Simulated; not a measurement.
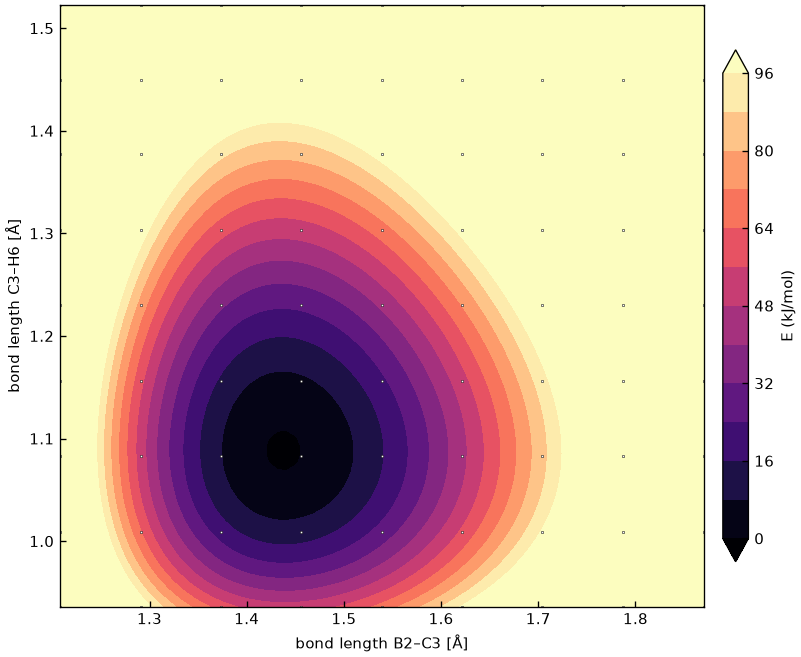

C2H4BSi, SMILES [CH+]=BC=[SiH2], charge +1. Coordinates scanned: (1) bond length B2–C3; (2) bond length C3–H6. Nothing is relaxed (all other coordinates rigid). The scan uses a 9 × 9 grid. Energies: kJ/mol, counted from the lowest grid point. These are results of an electronic-structure code, RKS r2SCAN-D4/def2-TZVP, not measurements.

Drawn: filled contours, dots at the grid points, one colour for all values above the top of the scale. Between grid points the surface is interpolated.

Question: Estimate the position of the minimum and the force constants in these coordinates.

Answer: The interpolated minimum is at bond length B2–C3 ≈ 1.438 Å, bond length C3–H6 ≈ 1.088 Å. The curvatures there are about 39 eV/Å² and 34 eV/Å², with a cross term of about 0 eV/Å². Round the minimum the two coordinates are nearly uncoupled. (1 eV is 96.5 kJ/mol.)

Cost: the run behind this (8 atoms in its input) took 16 min of wall time on one thread of Arm Neoverse V1. The host was shared, so the time is rough. The program was a development build.
